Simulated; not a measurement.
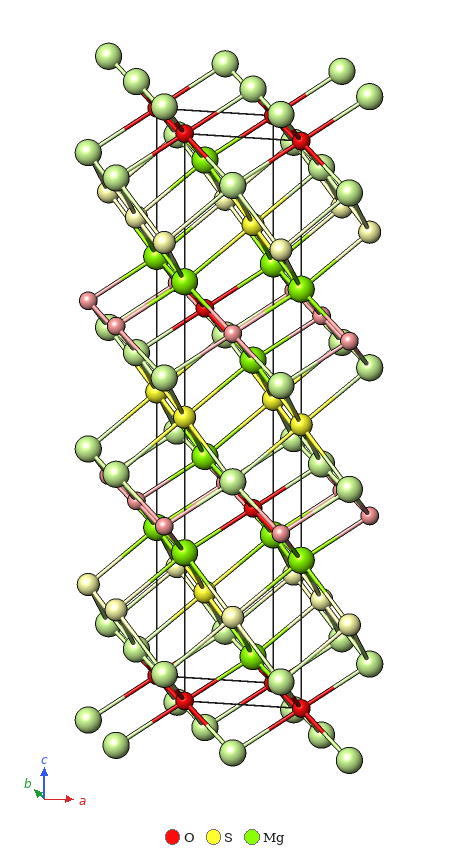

The figure gives a ball-and-stick picture of the atoms, viewed slightly off an axis. The wireframe shows the conventional unit cell. Atoms just outside the outline that bond to atoms inside are added, in fainter colours.

Mg₂SO, space group R-3m (No. 166), a = 3.459 Å, b = 3.459 Å, c = 16.492 Å, α = 90.00°, β = 90.00°, γ = 120.00°. Starting structure: a structure type filled with these elements by a generator (whether the compound takes this form wasn't checked). The cell was then strained or its atoms displaced on purpose. An electronic-structure calculation with the program was run on it.

This one geometry was computed with an electronic-structure code (DFT, plane waves, PAW) at three levels of theory: HSE06, r2SCAN and PBE. It was relaxed with r2SCAN and then strained.

Which level gives the highest pressure at this volume, and what does that say about its equilibrium volume?

Answer. Highest: PBE (-4.0 GPa), which points to the largest equilibrium volume. Lowest, with the smallest volume: HSE06 (-6.8 GPa) and r2SCAN (-6.4 GPa). Levels within 0.5 GPa of each other can't be told apart.

How does the band gap change with the level of theory?

Answer. PBE: a gap of 1.12 eV, direct; r2SCAN: a gap of 1.77 eV, direct; HSE06: a gap of 2.15 eV, direct.

Collect the results in a table.

Answer.
| level | cutoff (eV) | k-mesh of the run's cell | gap (eV) | pressure (GPa) |
| --- | --- | --- | --- | --- |
| HSE06 | 420 | 6×6×6 | 2.15 | -6.8 |
| r2SCAN | 500 | 10×10×10 | 1.77 | -6.4 |
| PBE | 420 | 10×10×10 | 1.12 | -4.0 |

Gaps are taken on the k-mesh, the band path or extra points of each run.

Wall time of the runs with 4 atoms in the input: PBE single point, 4.1 s; r2SCAN single point, 10 s; HSE06 single point, 91 s. They ran on 4 threads of Arm Neoverse N1. Launch command: `dft run input.yaml --threads 4 --pin off --max-ram 3686MiB --backend cpu --events-out ev --progress --plain --runs-dir out`. This isn't a like-for-like benchmark. The hosts were shared, so the times are rough. The program was a development build.
